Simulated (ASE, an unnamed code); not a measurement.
# How settings change the result for 1/2<111> screw dislocation dipole in a Li-Ta solid solution (120 atoms), part 2 of 2

One fixed geometry of 1/2<111> screw dislocation dipole in a Li-Ta solid solution (120 atoms) is solved on a ladder of settings. A setting counts as converged where the r.m.s. difference of forces stays under 1 % of the r.m.s. force.

unnamed code; Kohn-Sham DFT, PBE, PAW (set soft_2), plane waves.

The cell: 90 Li and 30 Ta. The cell is under 6 Å thick along one periodic direction. The host structure and its lattice constant were typed by rule, without a check against the phase diagram. The levels lack spin–orbit coupling.

So far. Step 3 (Cutoff 300 eV): Forces differ from the reference by 0.67 meV/Å r.m.s., 0.14 % of their size, well within a tolerance of 1 %; the energy by +5.1 meV/atom. The setting is coarser than the default on purpose. Step 4 (Functional BLYP): Forces differ from the reference by 72 meV/Å r.m.s., 15 % of their size; the pressure by +0.84 GPa.

## 5. Support functions low

The cell is solved in localised support functions. The level low gives here a grid of 144×96×12 points and a radius of 4.10 Å.

This step: Kohn-Sham DFT, PBE, PAW (set soft_2), localised support functions (low) (unnamed code).

File input.yaml:

```yaml
crystal:
  lattice:
    - [33.89016, 0.0, 0.0]
    - [0.0, 24.45812, -1.49775]
    - [0.0, 0.0, 2.9955]
  atoms:
    [... the 120 atom lines of step 2 ...]
kpoints:
  mp_grid: { grid: [1, 1, 7] }
hamiltonian:
  xc: pbe
scf:
  occupations: { method: methfessel_paxton, width: 0.15 }
  eigensolver: { kind: { support_functions: { accuracy: low } } }
  max_iter: 150
output:
  forces: true
  stress: true
```

Run with:

```bash
$ dft run input.yaml --threads 4 --pin off --max-ram 8192MiB --backend cpu --events-out ev --progress --plain --runs-dir out
```

Numbers of over 12 decimals in the logs are rounded to 6 here.

The log of the run:

```text
Warning: scf.eigensolver.kind.support_functions: disabling space-group detection — the functions' gradient is summed over unrotated k-points, so no spatial operation reduces the k-mesh or symmetrises the density; time reversal is kept, so that k and −k are solved as one point where they differ and the mesh holds both, and exact exchange and, on two spinor components, a DFT+U term hold to it where the run has them: [...]
settings of this run that can trade accuracy for cost: scf.eigensolver.kind.support_functions; scf.eigensolver.kind.support_functions.accuracy: low [...]
[...]
Crystal: 120 atoms, lattice volume = 2482.939 Å³
Basis set: ecut = 420 eV, 48053 PW (Γ), exchange–correlation on 480×360×48 points (8 copies of the dense FFT grid, shifted against one another)
Bands: 396, of which v1, the nominal top of the filled ones, is band 330 counted from 1 (329 counted from 0)
Symmetry: 1 space group operations
k-points: 4 of 7 (time reversal used)
[...]
Eigensolver: Support functions (low, 144×96×12 points, laid for a spacing of at most 0.257060 Å, radius 4.104318 Å, 2 species' potentials softened for the grid, 1 wholly corrected for its errors in the mean over positions, 2 with the egg-box correction, energy correction by stochastic trace)
[...]
SCF iter   1: F=—  HF=-316347.657685 eV  |F-HF|=—  |Δ(HF+E_count)|=         —  Δρ=4.04e-2  dr2=2.56e2  ethr=1.00e-1
[...]
SCF iter   8: F=—  HF=-316339.320299 eV  |F-HF|=—  |Δ(HF+E_count)|=   2.67e-3  S|Δr|=    0.00e0  Δρ=3.68e-5  dr2=1.89e-4  ethr=2.16e-7  κ⁻¹=1.5e-5(r=6)
SCF iter   9: F=-316339.322269 eV  HF=-316339.322279 eV  |F-HF|=9.70e-6  |Δ(HF+E_count)|=   1.98e-3  S|Δr|=    0.00e0  Δρ=1.23e-5  dr2=1.44e-5  ethr=2.87e-8
SCF 1 converged in 9 iterations: F = -316339.338688 eV  dr2 = 1.44e-5
[...]
SCF converged after 9 iterations
[...]
Free energy (F): -316339.338688 eV
[...]
Internal energy: -316339.304832 eV  (E = F + TS)
E sigma→0 (E₀):  -316339.330224 eV
Entropy (-TS):   -0.033857 eV (-0.282 meV/atom)
Fermi energy:    4.579193 eV
[...]
Σ components = -316339.338688   (vs F -316339.338688, Δ=0.00e0)
--- Forces (eV/Å), atoms counted from 1 ---
  atom   1  Li    -0.12873716     0.01319958    -0.11696649
  atom   2  Li     0.15900346    -0.09634028    -0.07096746
  atom   3  Li    -0.03600712    -0.03677628     0.00508294
  atom   4  Li     0.01804799    -0.01997486     0.01901889
[...]
atom 120  Li     0.05656776     0.05397291     0.12739037
  max |Σ_I F_I| component: 4.46e-2 eV/Å
--- Stress (GPa, compression-positive) ---
       -4.130710       0.597451       0.050346
        0.597453      -4.135150      -0.071012
        0.050351      -0.071011     -11.602135
  P = ⅓ Tr σ = -6.6227 GPa (-66.227 kbar)
--- Band table (eV) ---
[...]
guard bands above this table: 23 of the run's 396 bands (output.publish_guard_bands: true publishes all)
[...]
```

It took 2.3 min on 4 threads of Intel Xeon Platinum 8488C (Sapphire Rapids), shared host; peak memory 3.5 GiB.

The program notes that the band table was not solved further than the SCF left it and it switched symmetry off.

Keys that differ from the reference: support_functions.accuracy = "low" and scf.max_iter = 150.

Forces differ from the reference by 2 meV/Å r.m.s., 0.43 % of their size, within a tolerance of 1 %; the energy by -0.25 meV/atom.

## 6. Γ point alone

Γ alone is the cheapest sampling; it is sound only if the cell is large enough.

This step: Kohn-Sham DFT, PBE, PAW (set soft_2), plane waves (unnamed code).

input.yaml, the sections that differ from step 5:

```yaml
kpoints:
  mp_grid: { grid: [1, 1, 1] }
scf:
  occupations: { method: methfessel_paxton, width: 0.15 }
output:
  forces: true
  stress: true
  populations: true
  dos:
    method: { smearing: { sigma: 0.15 } }
    de: 0.1
    projected: { site_lists: { Li: [Li], Ta: [Ta] } }
  eigenvalues: true
# crystal, hamiltonian: as in step 5
```

The log of the run:

```text
[...]
Crystal: 120 atoms, lattice volume = 2482.939 Å³
Basis set: ecut = 420 eV, 48053 PW (Γ), exchange–correlation on 480×360×48 points (8 copies of the dense FFT grid, shifted against one another)
Bands: 450, of which v1, the nominal top of the filled ones, is band 330 counted from 1 (329 counted from 0)
Symmetry: 1 space group operations
[...]
k-points: 1
[...]
SCF iter   1: F=—  HF=-316479.930305 eV  |F-HF|=—  |Δ(HF+E_count)|=         —  Δρ=4.14e-2  dr2=2.29e2  ethr=1.77e-3  ⟨swp⟩=10.0  Hψ=2319  notcnv=0
[...]
SCF iter  16: F=-316470.133736 eV  HF=-316470.133736 eV  |F-HF|=6.90e-8  |Δ(HF+E_count)|=   5.65e-9  S|Δr|=    0.00e0  Δρ=6.35e-7  dr2=7.64e-8  ethr=1.52e-11  ⟨swp⟩=10.0  Hψ=1733  notcnv=0
SCF 1 converged in 16 iterations: F = -316470.133736 eV  dr2 = 7.64e-8
[...]
SCF converged after 16 iterations
[...]
Free energy (F): -316470.133736 eV
[...]
Internal energy: -316469.974745 eV  (E = F + TS)
E sigma→0 (E₀):  -316470.093988 eV
Entropy (-TS):   -0.158991 eV (-1.325 meV/atom)
Fermi energy:    3.909871 eV
Step filling:    the computed levels leave a gap of 0.0162 eV = 0.1 smearing widths at the electron count; against every level under it full and every level over it empty, smearing changes F+E_penalty+E_count by -93.254 meV and its σ→0 estimate by -53.506 meV
[...]
--- Forces (eV/Å), atoms counted from 1 ---
  atom   1  Li     0.03469240    -0.24237407    -0.06901631
  atom   2  Li    -0.17790682     0.06587060    -0.04573462
  atom   3  Li    -0.08295481    -0.06237099     0.00011340
  atom   4  Li     0.01741399    -0.02657860     0.01886044
  atom   5  Li    -0.00764378    -0.02875597    -0.01574984
  atom   6  Ta     0.25158315     0.01101279     0.72823704
  atom   7  Ta    -0.10777305    -0.16016597    -0.01412114
  atom   8  Ta    -0.19618074     0.19739315     0.50749306
  atom   9  Ta    -0.18932041     0.05157837    -0.50270797
  atom  10  Li     0.44507617    -0.49631855     0.03650537
  atom  11  Li    -0.09982608    -0.02854693     0.00794826
  atom  12  Li    -0.09836698    -0.13867619     0.04659177
  atom  13  Li     0.09205681    -0.33371553    -0.01887426
  atom  14  Ta     0.07068615    -0.32574839    -0.32634571
[...]
atom 119  Ta     0.07626865     0.11594794    -0.00401265
  atom 120  Li    -0.15255531    -0.32338682     0.05170902
  max |Σ_I F_I| component: 4.80e-5 eV/Å
--- Stress (GPa, compression-positive) ---
        3.277271      -0.038447      -0.053363
       -0.038447       2.766028      -0.516218
       -0.053363      -0.516218     -30.589268
  P = ⅓ Tr σ = -8.1820 GPa (-81.820 kbar)
--- Band table (eV) ---
[...]
--- Löwdin populations: 120 sites ---
  site symbol       q [e]
     0     Li      3.0584
     1     Li      3.0019
     2     Li      2.9584
[...]
119     Li      2.9184
  spilling = 0.009214 (of n_electrons = 660.000000)
```

Run time: 36 s. Hardware: 4 threads; peak memory 3.5 GiB; 2.3 min of CPU time.

Forces differ from the reference by 451 meV/Å r.m.s., 97 % of their size, far over a tolerance of 1 %; the energy by -1090 meV/atom and the pressure by -1.6 GPa. The setting is coarser than the default on purpose.

## 7. All settings compared

Each row is set against the plane-wave reference (Kohn-Sham DFT, PBE, PAW (set soft_2), plane waves; r.m.s. force component 0.463 eV/Å). Energies are set beside the reference only for runs with its functional, potentials and electron count. The program adds a Pulay correction for the finite basis to its stress, so pressure follows the cutoff otherwise than in a code without one. Times are for 4 threads of Intel Xeon Platinum 8488C (Sapphire Rapids), shared host. The reference's time includes the DOS, ELF and grids, which some other runs skip.

```
                  run  Δ force, r.m.s. (meV/Å)  share of r.m.s. force (%)  Δ energy (meV/atom)  Δ pressure (GPa)  cycles     time  host memory (GiB)
            reference                        -                          -                    -                 -      10  5.2 min                6.8
        cutoff 300 eV                    0.665                      0.144                 5.06            0.0085      11  3.2 min                6.0
      functional BLYP                     71.7                       15.5                    -             0.839      11  4.9 min                6.8
support functions low                        2                      0.432               -0.252            0.0035       9  2.3 min                3.5
        Γ point alone                      451                       97.4                -1090             -1.56      16     36 s                3.5
```

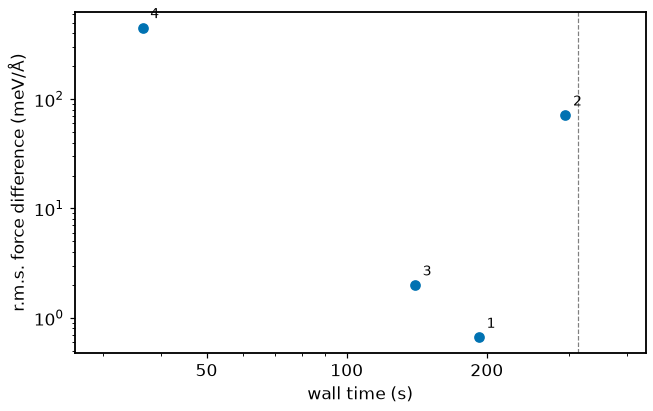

Force difference from the reference against wall time; the dashed line marks the reference's time. Points: 1 cutoff 300 eV; 2 functional BLYP; 3 support functions low; 4 Γ point alone.

## 8. The reference in detail

The comparisons rest on this run, so its electronic structure is set out here.

Length of the force by element:

```csv
element,coordination,atoms,mean length of the force (eV/Å),spread,least,most
Li,all,90,0.183,0.0834,0.0258,0.356
Ta,all,30,1.39,0.715,0.122,2.65
```

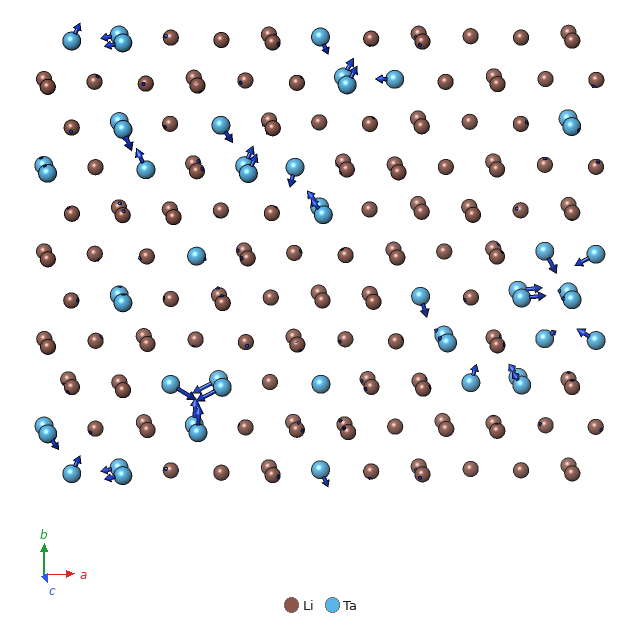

Forces as arrows; the longest in the cell is 2.65 eV/Å. Drawn is a slice 4 Å thick, seen along the normal of the ab plane.

States in the cell by windows of 1 eV, zero at the Fermi level; the larger projections on atomic orbitals stand beside the total:

```
from (eV)  to (eV)  total  Ta d  Li s  Ta s
      -18       -7    0.0   0.0   0.0   0.0
       -7       -6    0.3   0.0   0.0   0.2
       -6       -5    3.2   0.1   0.8   2.3
       -5       -4   10.2   0.6   3.1   6.3
       -4       -3   17.3   2.7   5.9   8.5
       -3       -2   35.5  10.8  16.6   7.3
       -2       -1   79.5  45.8  26.3   4.3
       -1        0   95.7  63.2  19.7   3.8
        0        1   91.1  50.6  14.7   3.0
        1        2   57.6  31.1   9.1   1.7
```

The stored curve holds about 242 of the 660 electrons; the rest, give or take the few that broadening carries across the Fermi level, lie in deeper levels below its range.

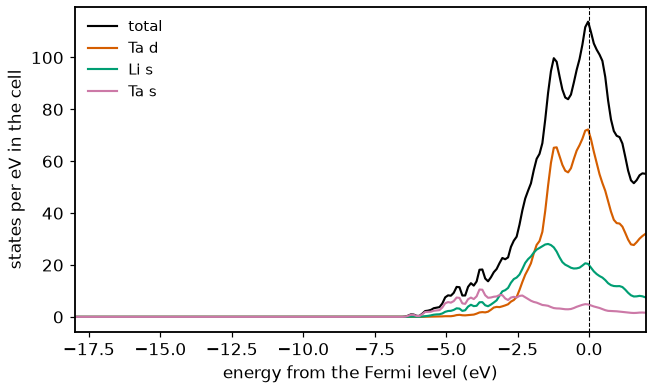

Total and projected density of states, with the broadening of the input.

The levels nearest the highest filled one (over half full), pooled over k-points and spins:

| level less the highest filled one (eV) | occupation |
| --- | --- |
| -0.0273 | 1.32 |
| -0.0196 | 1.24 |
| -0.0155 | 1.19 |
| -0.0136 | 1.17 |
| -0.0077 | 1.10 |
| 0 | 1.02 |
| 0.0046 | 0.965 |
| 0.0149 | 0.849 |
| 0.0186 | 0.808 |
| 0.0225 | 0.765 |
| 0.0272 | 0.715 |
| 0.0284 | 0.701 |

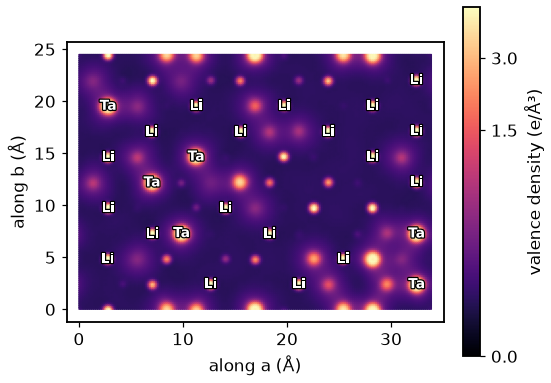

Valence density in the ab plane at fractional z = 0.442, with atoms of Li and Ta within 0.2 Å of it. It is the smooth field of the valence electrons, not physical close to the nuclei. The map starts off the cell's origin, so that atoms lie inside it. The colour scale is stretched toward low values.

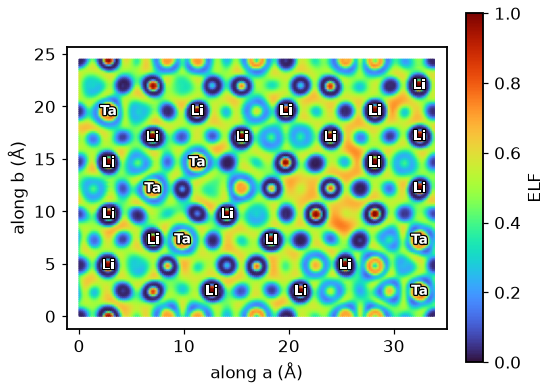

ELF in the ab plane at fractional z = 0.442, with atoms of Li and Ta within 0.2 Å of it. It is the smooth field of the valence electrons, not physical close to the nuclei. The map starts off the cell's origin, so that atoms lie inside it.

Within 0.4 eV of the Fermi level the largest share is Ta d (74 % of the projected weight).

## 9. Local order

These statistics describe the geometry on which the runs were made.

Density 4.05 g/cm³, 20.69 Å³ an atom.

Pair distribution functions g(r), in bins of 0.2 Å:

| r (Å) | total | Li-Li | Li-Ta | Ta-Ta |
| --- | --- | --- | --- | --- |
| 2.80 | 0.27 | 0.18 | 0.40 | 0.27 |
| 3.00 | 6.79 | 7.48 | 4.75 | 12.57 |
| 3.20 | 0.53 | 0.53 | 0.43 | 1.06 |
| 3.40 | 2.69 | 2.85 | 2.50 | 2.45 |
| 3.60 | 1.12 | 1.03 | 1.21 | 1.39 |
| 3.80 | 0.06 | 0.05 | 0.07 | 0.00 |
| 4.00 | 0.03 | 0.02 | 0.05 | 0.00 |
| 4.20 | 0.02 | 0.01 | 0.02 | 0.00 |
| 4.40 | 0.02 | 0.00 | 0.06 | 0.00 |
| 4.60 | 0.15 | 0.16 | 0.15 | 0.10 |
| 4.80 | 1.99 | 1.97 | 2.01 | 1.97 |
| 5.00 | 1.83 | 1.86 | 1.83 | 1.69 |
| 5.20 | 0.17 | 0.15 | 0.16 | 0.33 |
| 5.40 | 0.26 | 0.24 | 0.24 | 0.52 |
| 5.60 | 2.00 | 1.97 | 2.04 | 1.94 |
| 5.80 | 3.38 | 3.40 | 3.47 | 2.61 |
| 6.00 | 1.83 | 1.96 | 1.43 | 2.96 |
| 6.20 | 0.25 | 0.22 | 0.26 | 0.41 |
| 6.40 | 0.10 | 0.08 | 0.13 | 0.05 |
| 6.60 | 0.13 | 0.13 | 0.12 | 0.25 |
| 6.80 | 0.39 | 0.38 | 0.44 | 0.19 |
| 7.00 | 0.40 | 0.38 | 0.46 | 0.27 |
| 7.20 | 0.33 | 0.35 | 0.28 | 0.42 |
| 7.40 | 1.15 | 1.05 | 1.26 | 1.27 |
| 7.60 | 3.13 | 3.22 | 3.07 | 2.71 |
| 7.80 | 1.72 | 1.74 | 1.69 | 1.77 |

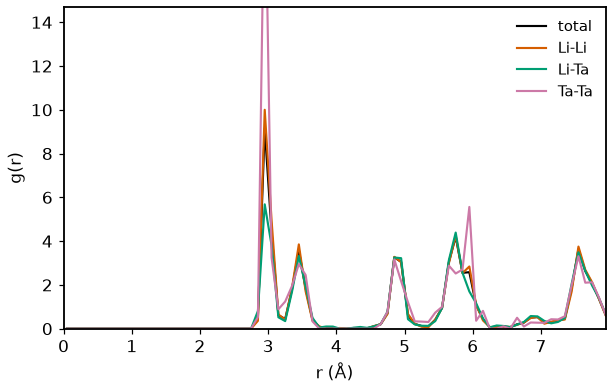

Pair distribution functions, with peaks cut at 14.

The surroundings of Ta48, which bears the longest force, nearest first, numbered as they follow in the input and with coordinates relative to it.

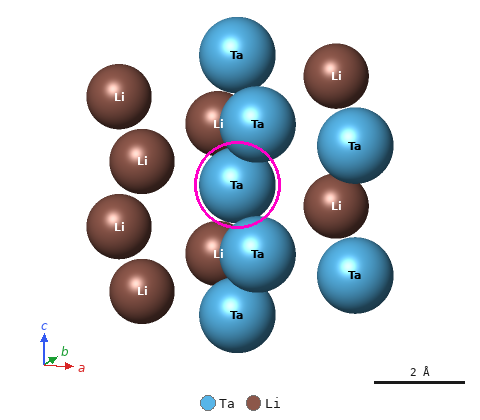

The atoms of the table, within 3.6 Å (arrows a, b, c point along x, y, z); some may hide others; the central atom is ringed.

```
atom      x      y      z  distance (Å)     Fx     Fy  Fz (eV/Å)
Ta48   0.00   0.00   0.00          0.00   2.25  -1.41      -0.10
Li75  -1.38   2.43   0.78          2.90  -0.12   0.03       0.04
Li76   1.46   2.42  -0.89          2.96  -0.05  -0.23      -0.01
Li52  -1.37  -2.45   0.96          2.97  -0.02  -0.03      -0.10
Ta48   0.00   0.00  -3.00          3.00   2.25  -1.41      -0.10
Ta48   0.00   0.00   3.00          3.00   2.25  -1.41      -0.10
Ta53   1.41  -2.47  -0.96          3.00   0.09   2.39       0.09
Ta49   2.84  -0.01   1.14          3.06  -2.27  -1.19       0.02
Li79  -2.82  -0.04  -1.18          3.06   0.13   0.04      -0.04
Li79  -2.82  -0.04   1.82          3.36   0.13   0.04      -0.04
Ta49   2.84  -0.01  -1.85          3.39  -2.27  -1.19       0.02
Li52  -1.37  -2.45  -2.04          3.47  -0.02  -0.03      -0.10
Ta53   1.41  -2.47   2.04          3.50   0.09   2.39       0.09
Li76   1.46   2.42   2.11          3.53  -0.05  -0.23      -0.01
Li75  -1.38   2.43  -2.21          3.57  -0.12   0.03       0.04
```

## 10. Results

```
free energy per atom        : -2636.1609 eV/atom
density                     : 4.048 g/cm³
pressure                    : -6.626 GPa
r.m.s. force component      : 0.4631 eV/Å
wall time of the 5 DFT runs : 16 min
```

In words: No finished run tests a higher cutoff or a denser k-mesh on its own, so convergence there is open, and in a cell without a clear gap sampling can be the largest error. Of the numerical variants, cutoff 300 eV (0.14 %) and support functions low (0.43 %) stay within 1 % of the reference; Γ point alone (97 %) lies over 1 %. The change to functional BLYP moves the forces by 72 meV/Å r.m.s. (15 %). Differences between support functions and plane waves include what basis error the plane-wave run still has.

51 levels are partly filled, by over 2 % (on the run's k-points), as in a metal.

Caveats: The geometry was built by rule, was displaced at random and isn't relaxed at this level: its force components are 0.46 eV/Å r.m.s. The stress is far from hydrostatic: its diagonal is -4.1, -4.1, -11.6 GPa, compression counted positive. The pressure of -6.6 GPa says that the cell would shrink at this level of theory.

[Logs are printed without paths, hosts, clocks, repeated set-up lines and the standing remarks that a program may print on its own settings, such as how far it seeks lower states.]

[Hosts, paths, dates, database ids (printed as entryN), source tags and the programs' standing remarks are cut or masked in the printed files.]
